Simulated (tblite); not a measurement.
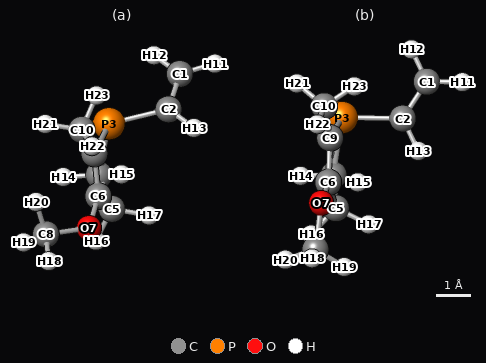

The structure of C8H13OP before (left) and after (right) a relaxation, at one scale.

A ball-and-stick model, seen from a free direction.

These are results of GFN2-xTB geometry optimisation, gas phase (tblite 0.8.0), not measurements. 

### Describe what moved and what it gained.

An H atom moves most after the best rigid fit: 2.46 Å. By element the largest moves are H 2.46 Å, C 0.94 Å, O 0.87 Å, P 0.50 Å. Some distances before and after: C–O 1.421 → 1.368 Å, C–C 1.462 → 1.506 Å, C–H 1.136 → 1.095 Å, C–C 1.493 → 1.531 Å. Bond angles that change, for instance: C–P–C 111.5° → 96.0°, P–C–C 98.0° → 109.0°, C–P–C 109.3° → 98.7°. Among other motions, torsion angles change about C–O by about 105°, C–P by about 45°, C–C by about 35°. Over 244 geometry steps the energy falls by 1.044 eV. Cost: 3.8 s on 1 thread of Intel(R) Xeon(R) Platinum 8488C (shared host).
